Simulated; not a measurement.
**Molecular dynamics of SiNH6OF (part 1 of 3)**

The run: molecular dynamics of SiNH6OF. Method and program: RKS PBE/def2-SVP.

It belongs to a series of runs on one base structure; here: dynamics from the highest image of the converged band. Figures and captions count atoms from 1; the log counts them from 0 in places.

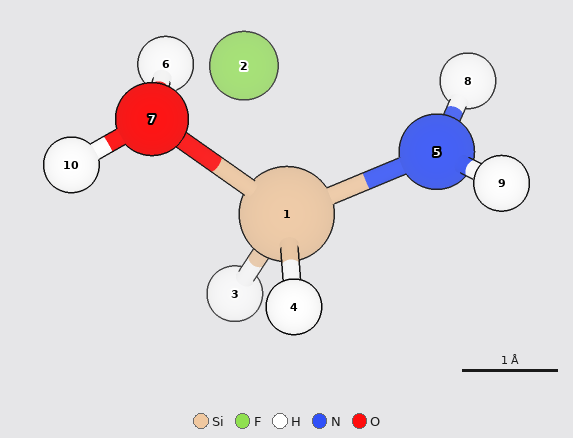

The starting structure (ball-and-stick view, seen at a tilt; atoms are numbered from 1 in the order of the input). Bond lengths as drawn: H–N 1.02 Å, H–O 0.98 to 1.13 Å, H–Si 1.50 to 1.52 Å, N–Si 1.71 Å and O–Si 1.90 Å.

## The input
```yaml
crystal:
  periodic: [false, false, false]
  atoms:
    - { symbol: Si, position_ang: [-0.515102, -0.081225, -0.074169] }
    - { symbol: F, position_ang: [1.149625, -1.087098, -0.473619] }
    - { symbol: H, position_ang: [-1.211294, -1.114154, -0.914859] }
    - { symbol: H, position_ang: [-1.549824, 1.027461, 0.048868] }
    - { symbol: "N", position_ang: [-0.091675, -0.238689, 1.578349] }
    - { symbol: H, position_ang: [1.232005, -0.014198, -1.119421] }
    - { symbol: O, position_ang: [0.632557, 0.945773, -1.18489] }
    - { symbol: H, position_ang: [0.631459, -0.879056, 1.905764] }
    - { symbol: H, position_ang: [-0.549495, 0.307045, 2.307002] }
    - { symbol: H, position_ang: [0.271643, 1.13404, -2.072926] }
basis:
  gaussian: { orbitals: def2-SVP }
hamiltonian:
  xc: pbe
md:
  timestep: 0.5
  n_steps: 200
  ensemble: nve
  temperature: 300.0
  initial_velocities: maxwell_boltzmann
  seed: 10758
```

Hardware: 2 threads of Intel Xeon @ 2.50GHz (Skylake/Cascade Lake), 16 GiB of memory available, shared host.

Run as:
```bash
dft run input.yaml --threads 2 --pin off --max-ram 3072MiB --backend cpu --events-out ev --progress --plain --runs-dir out
```

## What the program printed
```
Engine: dft, x86_64-unknown-linux-gnu
Functional definition: PBE
  parameter kappa = 0.804
  parameter beta = 0.06672455060314922
  exchange = pbe_x(kappa = kappa, mu = beta*pi^2/3)
  correlation = pbe_c(beta = beta)
1007 factors; their error is unknown
mean field evaluation 1: about -14201.5421 eV, gradient 7.7e1 eV
mean field evaluation 2: about -14167.6385 eV, gradient 1.4e2 eV
mean field evaluation 4: about -14212.1729 eV, gradient 1.2e1 eV
mean field evaluation 8: about -14212.4102 eV, gradient 2.8e-1 eV
mean field evaluation 16: about -14212.3506 eV, gradient 4.3e-5 eV
mean field -14212.35064359 eV, -522.2942526748 hartree, gradient 4.3e-5 eV, S^2 0.000000; 0 other end points of the search recorded, 0 dependent functions left out
the calculation of the forces begins
reference -14212.35067746 eV, -522.2942539194 hartree; 22, 22 occupied and 68, 68 virtual orbitals, 1007 factors
md step     0: t =     0.00 fs  T =   300.0 K  F+E_penalty+E_count = -14212.35064359 eV  E_kin = 0.310224 eV  conserved = -14212.04041959 eV  (26 SCF iters)
these checks for a lower state are left out or cut short: starts, cluster_reference, orbital_swaps, neighbouring_geometries, increment
1007 factors; their error is unknown
mean field -14212.34434087 eV, -522.2940210540 hartree, gradient 1.9e-5 eV, S^2 0.000000; 0 other end points of the search recorded, 0 dependent functions left out
the calculation of the forces begins
reference -14212.34437471 eV, -522.2940222975 hartree; 22, 22 occupied and 68, 68 virtual orbitals, 1007 factors
md step     1: t =     0.50 fs  T =   294.0 K  F+E_penalty+E_count = -14212.34434087 eV  E_kin = 0.303998 eV  conserved = -14212.04034257 eV  (29 SCF iters)
[... from here on the SCF iterations and repeated set-up lines of each step are left out, up to the last step ...]
md step     2: t =     1.00 fs  T =   277.3 K  F+E_penalty+E_count = -14212.32687006 eV  E_kin = 0.286769 eV  conserved = -14212.04010156 eV  (28 SCF iters)
md step     3: t =     1.50 fs  T =   253.7 K  F+E_penalty+E_count = -14212.30211649 eV  E_kin = 0.262328 eV  conserved = -14212.03978831 eV  (28 SCF iters)
md step     4: t =     2.00 fs  T =   227.9 K  F+E_penalty+E_count = -14212.27511812 eV  E_kin = 0.235618 eV  conserved = -14212.03950031 eV  (28 SCF iters)
md step     5: t =     2.50 fs  T =   204.2 K  F+E_penalty+E_count = -14212.25051537 eV  E_kin = 0.211203 eV  conserved = -14212.03931277 eV  (29 SCF iters)
md step     6: t =     3.00 fs  T =   185.7 K  F+E_penalty+E_count = -14212.23132863 eV  E_kin = 0.192061 eV  conserved = -14212.03926776 eV  (28 SCF iters)
md step     7: t =     3.50 fs  T =   173.0 K  F+E_penalty+E_count = -14212.21830513 eV  E_kin = 0.178943 eV  conserved = -14212.03936208 eV  (27 SCF iters)
md step     8: t =     4.00 fs  T =   164.8 K  F+E_penalty+E_count = -14212.20999485 eV  E_kin = 0.170450 eV  conserved = -14212.03954522 eV  (28 SCF iters)
md step     9: t =     4.50 fs  T =   158.5 K  F+E_penalty+E_count = -14212.20358323 eV  E_kin = 0.163856 eV  conserved = -14212.03972731 eV  (28 SCF iters)
md step    10: t =     5.00 fs  T =   151.3 K  F+E_penalty+E_count = -14212.19631198 eV  E_kin = 0.156502 eV  conserved = -14212.03980973 eV  (29 SCF iters)
md step    11: t =     5.50 fs  T =   142.4 K  F+E_penalty+E_count = -14212.18699298 eV  E_kin = 0.147258 eV  conserved = -14212.03973495 eV  (29 SCF iters)
md step    12: t =     6.00 fs  T =   132.8 K  F+E_penalty+E_count = -14212.17683875 eV  E_kin = 0.137304 eV  conserved = -14212.03953475 eV  (29 SCF iters)
md step    13: t =     6.50 fs  T =   125.3 K  F+E_penalty+E_count = -14212.16891704 eV  E_kin = 0.129585 eV  conserved = -14212.03933168 eV  (30 SCF iters)
md step    14: t =     7.00 fs  T =   122.8 K  F+E_penalty+E_count = -14212.16627068 eV  E_kin = 0.127004 eV  conserved = -14212.03926627 eV  (29 SCF iters)
md step    15: t =     7.50 fs  T =   126.1 K  F+E_penalty+E_count = -14212.16980978 eV  E_kin = 0.130415 eV  conserved = -14212.03939444 eV  (30 SCF iters)
md step    16: t =     8.00 fs  T =   133.3 K  F+E_penalty+E_count = -14212.17748127 eV  E_kin = 0.137837 eV  conserved = -14212.03964425 eV  (28 SCF iters)
md step    17: t =     8.50 fs  T =   140.7 K  F+E_penalty+E_count = -14212.18534108 eV  E_kin = 0.145468 eV  conserved = -14212.03987333 eV  (28 SCF iters)
md step    18: t =     9.00 fs  T =   144.8 K  F+E_penalty+E_count = -14212.18971682 eV  E_kin = 0.149752 eV  conserved = -14212.03996478 eV  (27 SCF iters)
md step    19: t =     9.50 fs  T =   144.2 K  F+E_penalty+E_count = -14212.18902596 eV  E_kin = 0.149140 eV  conserved = -14212.03988625 eV  (29 SCF iters)
md step    20: t =    10.00 fs  T =   139.9 K  F+E_penalty+E_count = -14212.18433501 eV  E_kin = 0.144650 eV  conserved = -14212.03968530 eV  (29 SCF iters)
md step    21: t =    10.50 fs  T =   134.6 K  F+E_penalty+E_count = -14212.17867344 eV  E_kin = 0.139224 eV  conserved = -14212.03944976 eV  (28 SCF iters)
md step    22: t =    11.00 fs  T =   131.9 K  F+E_penalty+E_count = -14212.17567683 eV  E_kin = 0.136409 eV  conserved = -14212.03926758 eV  (29 SCF iters)
md step    23: t =    11.50 fs  T =   134.4 K  F+E_penalty+E_count = -14212.17819415 eV  E_kin = 0.138995 eV  conserved = -14212.03919934 eV  (27 SCF iters)
md step    24: t =    12.00 fs  T =   143.2 K  F+E_penalty+E_count = -14212.18730555 eV  E_kin = 0.148039 eV  conserved = -14212.03926636 eV  (29 SCF iters)
md step    25: t =    12.50 fs  T =   157.2 K  F+E_penalty+E_count = -14212.20196771 eV  E_kin = 0.162519 eV  conserved = -14212.03944840 eV  (29 SCF iters)
md step    26: t =    13.00 fs  T =   173.7 K  F+E_penalty+E_count = -14212.21933889 eV  E_kin = 0.179652 eV  conserved = -14212.03968726 eV  (28 SCF iters)
md step    27: t =    13.50 fs  T =   189.4 K  F+E_penalty+E_count = -14212.23571750 eV  E_kin = 0.195820 eV  conserved = -14212.03989769 eV  (28 SCF iters)
md step    28: t =    14.00 fs  T =   201.0 K  F+E_penalty+E_count = -14212.24788980 eV  E_kin = 0.207896 eV  conserved = -14212.03999331 eV  (29 SCF iters)
md step    29: t =    14.50 fs  T =   207.5 K  F+E_penalty+E_count = -14212.25446122 eV  E_kin = 0.214533 eV  conserved = -14212.03992807 eV  (29 SCF iters)
md step    30: t =    15.00 fs  T =   209.6 K  F+E_penalty+E_count = -14212.25652403 eV  E_kin = 0.216787 eV  conserved = -14212.03973689 eV  (28 SCF iters)
md step    31: t =    15.50 fs  T =   210.4 K  F+E_penalty+E_count = -14212.25707174 eV  E_kin = 0.217535 eV  conserved = -14212.03953698 eV  (28 SCF iters)
md step    32: t =    16.00 fs  T =   212.5 K  F+E_penalty+E_count = -14212.25919891 eV  E_kin = 0.219737 eV  conserved = -14212.03946193 eV  (28 SCF iters)
md step    33: t =    16.50 fs  T =   217.1 K  F+E_penalty+E_count = -14212.26409899 eV  E_kin = 0.224535 eV  conserved = -14212.03956415 eV  (28 SCF iters)
md step    34: t =    17.00 fs  T =   222.9 K  F+E_penalty+E_count = -14212.27028209 eV  E_kin = 0.230510 eV  conserved = -14212.03977257 eV  (28 SCF iters)
md step    35: t =    17.50 fs  T =   226.9 K  F+E_penalty+E_count = -14212.27462125 eV  E_kin = 0.234674 eV  conserved = -14212.03994739 eV  (29 SCF iters)
md step    36: t =    18.00 fs  T =   226.7 K  F+E_penalty+E_count = -14212.27445004 eV  E_kin = 0.234472 eV  conserved = -14212.03997772 eV  (29 SCF iters)
md step    37: t =    18.50 fs  T =   221.9 K  F+E_penalty+E_count = -14212.26928649 eV  E_kin = 0.229451 eV  conserved = -14212.03983589 eV  (26 SCF iters)
md step    38: t =    19.00 fs  T =   214.4 K  F+E_penalty+E_count = -14212.26128126 eV  E_kin = 0.221701 eV  conserved = -14212.03958004 eV  (29 SCF iters)
md step    39: t =    19.50 fs  T =   208.0 K  F+E_penalty+E_count = -14212.25436580 eV  E_kin = 0.215054 eV  conserved = -14212.03931188 eV  (28 SCF iters)
md step    40: t =    20.00 fs  T =   206.5 K  F+E_penalty+E_count = -14212.25268898 eV  E_kin = 0.213556 eV  conserved = -14212.03913282 eV  (28 SCF iters)
md step    41: t =    20.50 fs  T =   212.7 K  F+E_penalty+E_count = -14212.25902832 eV  E_kin = 0.219917 eV  conserved = -14212.03911085 eV  (28 SCF iters)
md step    42: t =    21.00 fs  T =   226.7 K  F+E_penalty+E_count = -14212.27371179 eV  E_kin = 0.234449 eV  conserved = -14212.03926251 eV  (28 SCF iters)
md step    43: t =    21.50 fs  T =   246.4 K  F+E_penalty+E_count = -14212.29435180 eV  E_kin = 0.254802 eV  conserved = -14212.03954930 eV  (28 SCF iters)
md step    44: t =    22.00 fs  T =   267.5 K  F+E_penalty+E_count = -14212.31646030 eV  E_kin = 0.276575 eV  conserved = -14212.03988548 eV  (28 SCF iters)
md step    45: t =    22.50 fs  T =   284.9 K  F+E_penalty+E_count = -14212.33480431 eV  E_kin = 0.294644 eV  conserved = -14212.04016049 eV  (29 SCF iters)
md step    46: t =    23.00 fs  T =   294.8 K  F+E_penalty+E_count = -14212.34514071 eV  E_kin = 0.304867 eV  conserved = -14212.04027399 eV  (28 SCF iters)
md step    47: t =    23.50 fs  T =   295.5 K  F+E_penalty+E_count = -14212.34575496 eV  E_kin = 0.305572 eV  conserved = -14212.04018341 eV  (28 SCF iters)
md step    48: t =    24.00 fs  T =   288.3 K  F+E_penalty+E_count = -14212.33808697 eV  E_kin = 0.298151 eV  conserved = -14212.03993591 eV  (28 SCF iters)
md step    49: t =    24.50 fs  T =   276.9 K  F+E_penalty+E_count = -14212.32595408 eV  E_kin = 0.286294 eV  conserved = -14212.03966024 eV  (28 SCF iters)
md step    50: t =    25.00 fs  T =   265.1 K  F+E_penalty+E_count = -14212.31357901 eV  E_kin = 0.274085 eV  conserved = -14212.03949361 eV  (29 SCF iters)
md step    51: t =    25.50 fs  T =   255.3 K  F+E_penalty+E_count = -14212.30352136 eV  E_kin = 0.264028 eV  conserved = -14212.03949303 eV  (27 SCF iters)
md step    52: t =    26.00 fs  T =   247.8 K  F+E_penalty+E_count = -14212.29580248 eV  E_kin = 0.256195 eV  conserved = -14212.03960731 eV  (27 SCF iters)
md step    53: t =    26.50 fs  T =   240.7 K  F+E_penalty+E_count = -14212.28865217 eV  E_kin = 0.248925 eV  conserved = -14212.03972724 eV  (28 SCF iters)
md step    54: t =    27.00 fs  T =   232.5 K  F+E_penalty+E_count = -14212.28016194 eV  E_kin = 0.240401 eV  conserved = -14212.03976104 eV  (27 SCF iters)
md step    55: t =    27.50 fs  T =   222.5 K  F+E_penalty+E_count = -14212.26972616 eV  E_kin = 0.230050 eV  conserved = -14212.03967567 eV  (28 SCF iters)
md step    56: t =    28.00 fs  T =   211.9 K  F+E_penalty+E_count = -14212.25860312 eV  E_kin = 0.219108 eV  conserved = -14212.03949552 eV  (26 SCF iters)
md step    57: t =    28.50 fs  T =   203.4 K  F+E_penalty+E_count = -14212.24956666 eV  E_kin = 0.210286 eV  conserved = -14212.03928042 eV  (28 SCF iters)
md step    58: t =    29.00 fs  T =   200.1 K  F+E_penalty+E_count = -14212.24597078 eV  E_kin = 0.206868 eV  conserved = -14212.03910247 eV  (28 SCF iters)
md step    59: t =    29.50 fs  T =   204.6 K  F+E_penalty+E_count = -14212.25060858 eV  E_kin = 0.211585 eV  conserved = -14212.03902363 eV  (28 SCF iters)
md step    60: t =    30.00 fs  T =   218.2 K  F+E_penalty+E_count = -14212.26471244 eV  E_kin = 0.225632 eV  conserved = -14212.03908068 eV  (27 SCF iters)
md step    61: t =    30.50 fs  T =   239.9 K  F+E_penalty+E_count = -14212.28737128 eV  E_kin = 0.248099 eV  conserved = -14212.03927270 eV  (27 SCF iters)
md step    62: t =    31.00 fs  T =   266.9 K  F+E_penalty+E_count = -14212.31557055 eV  E_kin = 0.276018 eV  conserved = -14212.03955229 eV  (29 SCF iters)
md step    63: t =    31.50 fs  T =   295.1 K  F+E_penalty+E_count = -14212.34494756 eV  E_kin = 0.305112 eV  conserved = -14212.03983558 eV  (28 SCF iters)
md step    64: t =    32.00 fs  T =   320.2 K  F+E_penalty+E_count = -14212.37112305 eV  E_kin = 0.331098 eV  conserved = -14212.04002549 eV  (28 SCF iters)
md step    65: t =    32.50 fs  T =   339.6 K  F+E_penalty+E_count = -14212.39119763 eV  E_kin = 0.351140 eV  conserved = -14212.04005717 eV  (27 SCF iters)
md step    66: t =    33.00 fs  T =   352.8 K  F+E_penalty+E_count = -14212.40472390 eV  E_kin = 0.364784 eV  conserved = -14212.03994026 eV  (27 SCF iters)
md step    67: t =    33.50 fs  T =   361.4 K  F+E_penalty+E_count = -14212.41352112 eV  E_kin = 0.373755 eV  conserved = -14212.03976635 eV  (27 SCF iters)
md step    68: t =    34.00 fs  T =   368.1 K  F+E_penalty+E_count = -14212.42027126 eV  E_kin = 0.380616 eV  conserved = -14212.03965495 eV  (27 SCF iters)
md step    69: t =    34.50 fs  T =   374.3 K  F+E_penalty+E_count = -14212.42672649 eV  E_kin = 0.387057 eV  conserved = -14212.03966990 eV  (27 SCF iters)
md step    70: t =    35.00 fs  T =   380.0 K  F+E_penalty+E_count = -14212.43275601 eV  E_kin = 0.392980 eV  conserved = -14212.03977645 eV  (27 SCF iters)
md step    71: t =    35.50 fs  T =   383.9 K  F+E_penalty+E_count = -14212.43683365 eV  E_kin = 0.396953 eV  conserved = -14212.03988069 eV  (27 SCF iters)
md step    72: t =    36.00 fs  T =   384.4 K  F+E_penalty+E_count = -14212.43742800 eV  E_kin = 0.397525 eV  conserved = -14212.03990302 eV  (27 SCF iters)
md step    73: t =    36.50 fs  T =   381.4 K  F+E_penalty+E_count = -14212.43423032 eV  E_kin = 0.394410 eV  conserved = -14212.03982003 eV  (27 SCF iters)
md step    74: t =    37.00 fs  T =   376.1 K  F+E_penalty+E_count = -14212.42854765 eV  E_kin = 0.388885 eV  conserved = -14212.03966281 eV  (27 SCF iters)
md step    75: t =    37.50 fs  T =   370.7 K  F+E_penalty+E_count = -14212.42285576 eV  E_kin = 0.383366 eV  conserved = -14212.03948983 eV  (26 SCF iters)
md step    76: t =    38.00 fs  T =   368.0 K  F+E_penalty+E_count = -14212.41988929 eV  E_kin = 0.380526 eV  conserved = -14212.03936304 eV  (28 SCF iters)
md step    77: t =    38.50 fs  T =   369.7 K  F+E_penalty+E_count = -14212.42165352 eV  E_kin = 0.382322 eV  conserved = -14212.03933127 eV  (28 SCF iters)
md step    78: t =    39.00 fs  T =   376.4 K  F+E_penalty+E_count = -14212.42863594 eV  E_kin = 0.389218 eV  conserved = -14212.03941843 eV  (29 SCF iters)
md step    79: t =    39.50 fs  T =   386.6 K  F+E_penalty+E_count = -14212.43942802 eV  E_kin = 0.399816 eV  conserved = -14212.03961230 eV  (28 SCF iters)
md step    80: t =    40.00 fs  T =   397.5 K  F+E_penalty+E_count = -14212.45094758 eV  E_kin = 0.411092 eV  conserved = -14212.03985548 eV  (28 SCF iters)
md step    81: t =    40.50 fs  T =   405.5 K  F+E_penalty+E_count = -14212.45938042 eV  E_kin = 0.419329 eV  conserved = -14212.04005165 eV  (27 SCF iters)
md step    82: t =    41.00 fs  T =   407.7 K  F+E_penalty+E_count = -14212.46170958 eV  E_kin = 0.421612 eV  conserved = -14212.04009755 eV  (27 SCF iters)
md step    83: t =    41.50 fs  T =   403.6 K  F+E_penalty+E_count = -14212.45728209 eV  E_kin = 0.417336 eV  conserved = -14212.03994561 eV  (28 SCF iters)
md step    84: t =    42.00 fs  T =   395.4 K  F+E_penalty+E_count = -14212.44848245 eV  E_kin = 0.408826 eV  conserved = -14212.03965691 eV  (27 SCF iters)
md step    85: t =    42.50 fs  T =   387.2 K  F+E_penalty+E_count = -14212.43975886 eV  E_kin = 0.400372 eV  conserved = -14212.03938665 eV  (27 SCF iters)
md step    86: t =    43.00 fs  T =   382.9 K  F+E_penalty+E_count = -14212.43525430 eV  E_kin = 0.395967 eV  conserved = -14212.03928760 eV  (27 SCF iters)
md step    87: t =    43.50 fs  T =   384.0 K  F+E_penalty+E_count = -14212.43651348 eV  E_kin = 0.397116 eV  conserved = -14212.03939713 eV  (27 SCF iters)
md step    88: t =    44.00 fs  T =   389.0 K  F+E_penalty+E_count = -14212.44189342 eV  E_kin = 0.402273 eV  conserved = -14212.03962092 eV  (28 SCF iters)
```

The PBE/def2-SVP dynamics run behind this (10 atoms in its input) took 4.1 min of wall time on 2 threads of Intel Xeon Platinum 8259CL (Skylake/Cascade Lake). The machine was shared, so the time is rough. The program was a development build.
